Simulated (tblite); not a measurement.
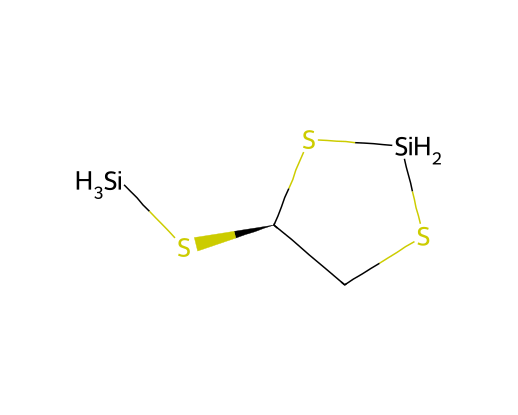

The picture comes from a calculation with tblite.

Q: Give its SMILES.

A: [SiH3]S[C@@H]1CS[SiH2]S1

Q: What is the molecular formula?

A: C2H8S3Si2.

Q: An optimisation with GFN2-xTB gave a structure of which point group?

A: C1.

Time and hardware: the GFN2-xTB harmonic vibrations run behind this took 2.9 s of wall time on one thread of Intel Xeon at 2.5 GHz. Shared host.
